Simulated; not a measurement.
**Geometry relaxation, with input and output: C2H5B**

C2H5B, computed with B3LYP/def2-SVP, RKS.

Figures and captions count atoms from 1; the log counts them from 0 in places.

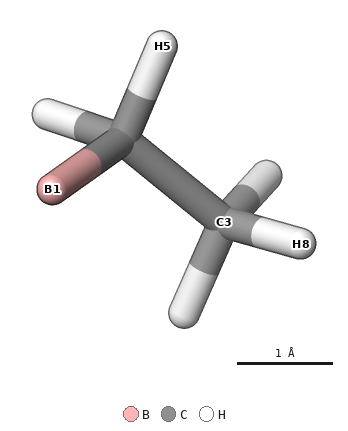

Fig. 1: The starting structure (stick view, seen at a tilt; atoms are numbered from 1 in the order of the input). Bond lengths as drawn: B–C 1.54 Å, C–C 1.52 Å and C–H 1.09 to 1.10 Å.

### Input file
```yaml
basis:
  gaussian:
    orbitals: def2-SVP
crystal:
  periodic: [false, false, false]
  atoms:
    - symbol: B
      position_ang: [-1.415300, 0.517300, -0.623600]
    - symbol: C
      position_ang: [0.077500, 0.346900, -0.300600]
    - symbol: C
      position_ang: [0.504700, -0.731500, 0.688600]
    - symbol: H
      position_ang: [0.580700, 0.211000, -1.273200]
    - symbol: H
      position_ang: [0.428600, 1.341200, 0.024500]
    - symbol: H
      position_ang: [1.588300, -0.746200, 0.828800]
    - symbol: H
      position_ang: [0.197300, -1.721000, 0.344100]
    - symbol: H
      position_ang: [0.042200, -0.571000, 1.664600]
hamiltonian:
  xc: {name: B3LYP}
relax: {}
```

Hardware: 1 thread of Arm Neoverse V2, 24 GiB of memory available, shared host.

Launch command:
```bash
dft run run.yaml --threads 1 --pin off --max-ram 3480MiB --events-out events.jsonl --progress --plain --runs-dir runs
```

### Log
```
The last accepted step is kept in runs//last_step.txt (removed where the run ends without a failure and the disk answers)
Functional definition: B3LYP
  name "B3LYP"
  parameter a0 = 0.2
  parameter ax = 0.72
  parameter ac = 0.81
  exchange = (1 - a0 - ax)*slater_x + ax*b88_x + a0*exact_x
  correlation = (1 - ac)*vwn_rpa_c + ac*lyp_c
768 factors; integrals over basis functions are off by at most 3.8e-4 eV
mean field evaluation 1: about -2820.3440 eV, gradient 5.0e1 eV
mean field evaluation 2: about -2816.1536 eV, gradient 6.3e1 eV
mean field evaluation 4: about -2826.5187 eV, gradient 1.3e0 eV
mean field evaluation 8: about -2826.5240 eV, gradient 1.9e-2 eV
mean field -2826.52397594 eV, -103.8728402289 hartree, gradient 1.9e-5 eV, S^2 0.000000; 0 other end points of the search recorded, 0 dependent functions left out
the calculation of the forces begins
reference -2826.52419214 eV, -103.8728481742 hartree; 11, 11 occupied and 56, 56 virtual orbitals, 768 factors
relax step   1: F+E_penalty+E_count = -2826.52397594 eV  Δ(F+E_penalty+E_count) = +0.000e0 eV  max|allowed force component| = 3.489e-1 eV/Å  Δτ_max = 0.0000 Å  (23 SCF iters, accepted)
these checks for a lower state are left out or cut short: starts, cluster_reference, orbital_swaps, neighbouring_geometries, increment
768 factors; integrals over basis functions are off by at most 3.9e-4 eV
mean field evaluation 16: about -2826.5418 eV, gradient 3.2e-3 eV
mean field -2826.54147925 eV, -103.8734834638 hartree, gradient 1.5e-5 eV, S^2 0.000000; 0 other end points of the search recorded, 0 dependent functions left out
the calculation of the forces begins
reference -2826.54169671 eV, -103.8734914552 hartree; 11, 11 occupied and 56, 56 virtual orbitals, 768 factors
relax step   2: F+E_penalty+E_count = -2826.54147925 eV  Δ(F+E_penalty+E_count) = -1.750e-2 eV  max|allowed force component| = 8.182e-2 eV/Å  Δτ_max = 0.0234 Å  (27 SCF iters, accepted)
these checks for a lower state are left out or cut short: starts, cluster_reference, orbital_swaps, neighbouring_geometries, increment
768 factors; integrals over basis functions are off by at most 3.9e-4 eV
mean field -2826.54272656 eV, -103.8735293014 hartree, gradient 1.0e-5 eV, S^2 0.000000; 0 other end points of the search recorded, 0 dependent functions left out
the calculation of the forces begins
reference -2826.54294427 eV, -103.8735373024 hartree; 11, 11 occupied and 56, 56 virtual orbitals, 768 factors
relax step   3: F+E_penalty+E_count = -2826.54272656 eV  Δ(F+E_penalty+E_count) = -1.247e-3 eV  max|allowed force component| = 3.005e-2 eV/Å  Δτ_max = 0.0077 Å  (23 SCF iters, accepted)
these checks for a lower state are left out or cut short: starts, cluster_reference, orbital_swaps, neighbouring_geometries, increment
768 factors; integrals over basis functions are off by at most 4.0e-4 eV
mean field evaluation 32: about -2826.5428 eV, gradient 1.3e-5 eV
mean field -2826.54278026 eV, -103.8735312749 hartree, gradient 1.4e-5 eV, S^2 0.000000; 0 other end points of the search recorded, 0 dependent functions left out
the calculation of the forces begins
reference -2826.54299801 eV, -103.8735392771 hartree; 11, 11 occupied and 56, 56 virtual orbitals, 768 factors
relax step   4: F+E_penalty+E_count = -2826.54278026 eV  Δ(F+E_penalty+E_count) = -5.370e-5 eV  max|allowed force component| = 1.505e-2 eV/Å  Δτ_max = 0.0020 Å  (21 SCF iters, accepted)
these checks for a lower state are left out or cut short: starts, cluster_reference, orbital_swaps, neighbouring_geometries, increment
768 factors; integrals over basis functions are off by at most 4.0e-4 eV
mean field -2826.54280951 eV, -103.8735323500 hartree, gradient 1.7e-5 eV, S^2 0.000000; 0 other end points of the search recorded, 0 dependent functions left out
the calculation of the forces begins
reference -2826.54302725 eV, -103.8735403516 hartree; 11, 11 occupied and 56, 56 virtual orbitals, 768 factors
relax step   5: F+E_penalty+E_count = -2826.54280951 eV  Δ(F+E_penalty+E_count) = -2.925e-5 eV  max|allowed force component| = 1.377e-2 eV/Å  Δτ_max = 0.0087 Å  (22 SCF iters, accepted)
these checks for a lower state are left out or cut short: starts, cluster_reference, orbital_swaps, neighbouring_geometries, increment
768 factors; integrals over basis functions are off by at most 4.0e-4 eV
mean field -2826.54282419 eV, -103.8735328895 hartree, gradient 1.4e-5 eV, S^2 0.000000; 0 other end points of the search recorded, 0 dependent functions left out
the calculation of the forces begins
reference -2826.54304195 eV, -103.8735408918 hartree; 11, 11 occupied and 56, 56 virtual orbitals, 768 factors
relax step   6: F+E_penalty+E_count = -2826.54282419 eV  Δ(F+E_penalty+E_count) = -1.468e-5 eV  max|allowed force component| = 1.065e-3 eV/Å  Δτ_max = 0.0027 Å  (21 SCF iters, accepted)
```

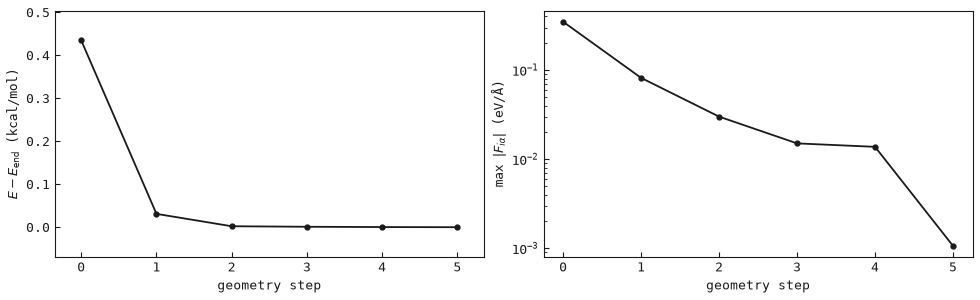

Fig. 2: Progress of the relaxation, step by step (the first geometry is step 0 here and step 1 in the log).

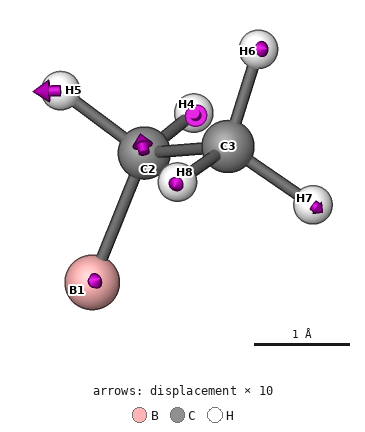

Fig. 3: The starting structure with the displacements as pink arrows, magnified 10 times (ball-and-stick view, seen at a tilt). The two geometries are laid on each other by the best rigid fit. The energy falls by 0.43 kcal/mol in 5 geometry steps. Largest force component: 0.35 eV/Å at the start, 0.0011 eV/Å at the end. The largest moves after the best rigid fit, 0.030 Å, are those of H4 and H5. Largest moves by element: H 0.030 Å, C 0.024 Å, B 0.015 Å. Among the contacts that change: C2–C3 1.524 → 1.542 Å, C2–H4 1.103 → 1.112 Å, C3–H6 1.093 → 1.101 Å. Among the angles that change: H4–C2–H5 103.0° → 105.6°, B1–C2–C3 119.1° → 117.0°. (Atoms are counted from 1 in the order of the input.)

```
768 factors; integrals over basis functions are off by at most 4.0e-4 eV
mean field -2826.54282419 eV, -103.8735328895 hartree, gradient 1.4e-5 eV, S^2 0.000000; 1 other end points of the search recorded, 0 dependent functions left out
the calculation of the forces begins
reference -2826.54304195 eV, -103.8735408918 hartree; 11, 11 occupied and 56, 56 virtual orbitals, 768 factors
Total energy: -2826.54304195 eV, -103.8735408918 hartree
Atom 0 at    -1.407684     0.507674    -0.614698 Å, force    -0.000793     0.000314    -0.000369 eV/Å
Atom 1 at     0.095189     0.360266    -0.310102 Å, force     0.001065    -0.000166     0.000200 eV/Å
Atom 2 at     0.502063    -0.737137     0.693257 Å, force    -0.000350    -0.000000     0.000012 eV/Å
Atom 3 at     0.574018     0.210018    -1.302542 Å, force    -0.000175    -0.000162     0.000029 eV/Å
Atom 4 at     0.417936     1.369191     0.028556 Å, force    -0.000165    -0.000085     0.000161 eV/Å
Atom 5 at     1.592857    -0.756911     0.838362 Å, force     0.000098     0.000072    -0.000054 eV/Å
Atom 6 at     0.193007    -1.734037     0.343203 Å, force     0.000142     0.000152     0.000141 eV/Å
Atom 7 at     0.036614    -0.572364     1.677163 Å, force     0.000177    -0.000126    -0.000121 eV/Å
Dipole moment:     0.603071    -0.086841     0.146340 e Å
```

### Trajectory as extended XYZ (Å, eV, eV/Å), 6 frames, from step=1 to step=6
```
8
Properties=species:S:1:pos:R:3:forces:R:3 step=1 energy=-2826.52398
B    -1.4153    0.5173   -0.6236   -0.0724   0.0088  -0.0164
C     0.0775    0.3469   -0.3006    0.1658   0.1645  -0.1253
C     0.5047   -0.7315    0.6886   -0.1386  -0.1219   0.0906
H     0.5807    0.2110   -1.2732   -0.0061  -0.1017  -0.3489
H     0.4286    1.3412    0.0245   -0.0632   0.3281   0.1446
H     1.5883   -0.7462    0.8288    0.2573   0.0132   0.0182
H     0.1973   -1.7210    0.3441   -0.0486  -0.3122  -0.0734
H     0.0422   -0.5710    1.6646   -0.0941   0.0212   0.3107
8
Properties=species:S:1:pos:R:3:forces:R:3 step=2 energy=-2826.54148
B    -1.4076    0.5169   -0.6224   -0.0335  -0.0032  -0.0013
C     0.0897    0.3548   -0.3061    0.0279   0.0818  -0.0679
C     0.5018   -0.7364    0.6926   -0.0024  -0.0561   0.0485
H     0.5736    0.2108   -1.2954   -0.0026  -0.0350  -0.0656
H     0.4186    1.3622    0.0267   -0.0150   0.0594   0.0425
H     1.5908   -0.7519    0.8340    0.0782  -0.0052   0.0135
H     0.1966   -1.7337    0.3471   -0.0202  -0.0659  -0.0366
H     0.0405   -0.5759    1.6767   -0.0325   0.0242   0.0668
8
Properties=species:S:1:pos:R:3:forces:R:3 step=3 energy=-2826.54273
B    -1.4064    0.5138   -0.6197   -0.0081  -0.0070   0.0051
C     0.0938    0.3581   -0.3084    0.0049   0.0301  -0.0254
C     0.5032   -0.7376    0.6937    0.0006  -0.0227   0.0198
H     0.5712    0.2093   -1.3023    0.0025   0.0002   0.0091
H     0.4152    1.3685    0.0287    0.0037  -0.0088  -0.0010
H     1.5942   -0.7570    0.8387   -0.0065   0.0037  -0.0040
H     0.1948   -1.7350    0.3443    0.0011   0.0044   0.0007
H     0.0382   -0.5735    1.6782    0.0018   0.0000  -0.0043
8
Properties=species:S:1:pos:R:3:forces:R:3 step=4 energy=-2826.54278
B    -1.4068    0.5123   -0.6185   -0.0038  -0.0055   0.0043
C     0.0942    0.3588   -0.3090    0.0002   0.0151  -0.0129
C     0.5028   -0.7377    0.6938   -0.0006  -0.0064   0.0054
H     0.5720    0.2096   -1.3024    0.0026  -0.0012   0.0058
H     0.4160    1.3687    0.0285    0.0033  -0.0057   0.0008
H     1.5937   -0.7567    0.8384   -0.0024   0.0008  -0.0010
H     0.1944   -1.7350    0.3441    0.0002   0.0028   0.0003
H     0.0378   -0.5733    1.6781    0.0006   0.0001  -0.0028
8
Properties=species:S:1:pos:R:3:forces:R:3 step=5 energy=-2826.54281
B    -1.4075    0.5056   -0.6130   -0.0069   0.0037  -0.0040
C     0.0958    0.3605   -0.3103    0.0043   0.0104  -0.0083
C     0.5017   -0.7367    0.6928    0.0075  -0.0138   0.0128
H     0.5746    0.2101   -1.3028   -0.0026   0.0006   0.0032
H     0.4185    1.3695    0.0286   -0.0021  -0.0034  -0.0014
H     1.5926   -0.7570    0.8384   -0.0051  -0.0004  -0.0003
H     0.1923   -1.7336    0.3427    0.0021   0.0035   0.0016
H     0.0360   -0.5719    1.6767    0.0026  -0.0007  -0.0035
8
Properties=species:S:1:pos:R:3:forces:R:3 step=6 energy=-2826.54282
B    -1.4077    0.5077   -0.6147   -0.0008   0.0003  -0.0004
C     0.0952    0.3603   -0.3101    0.0011  -0.0002   0.0002
C     0.5021   -0.7371    0.6933   -0.0003   0.0000   0.0000
H     0.5740    0.2100   -1.3025   -0.0002  -0.0002   0.0000
H     0.4179    1.3692    0.0286   -0.0002  -0.0001   0.0002
H     1.5929   -0.7569    0.8384    0.0001   0.0001  -0.0001
H     0.1930   -1.7340    0.3432    0.0001   0.0002   0.0001
H     0.0366   -0.5724    1.6772    0.0002  -0.0001  -0.0001
```

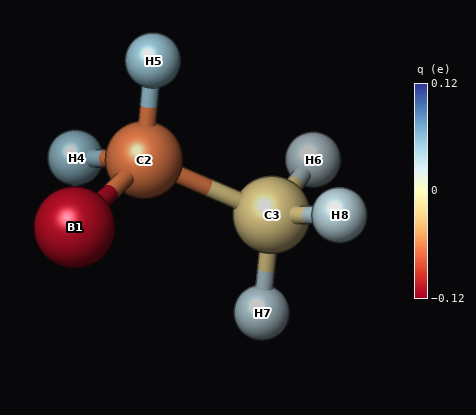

Fig. 4: Mulliken charges, as the colour of each atom (ball-and-stick view, seen at a tilt; atoms are numbered from 1 in the order of the input). By element: B −0.11, C −0.06 to −0.02 and H +0.03 to +0.05 e.

### Key numbers

- outcome: converged
- total energy: −103.873541 hartree
- basis functions: 67
- largest force: 0.001 eV/Å
- SCF solution under orbital rotations: stable
- dipole moment: 3.01 D
- wall time: 10 s
- peak memory: 0.1 GiB
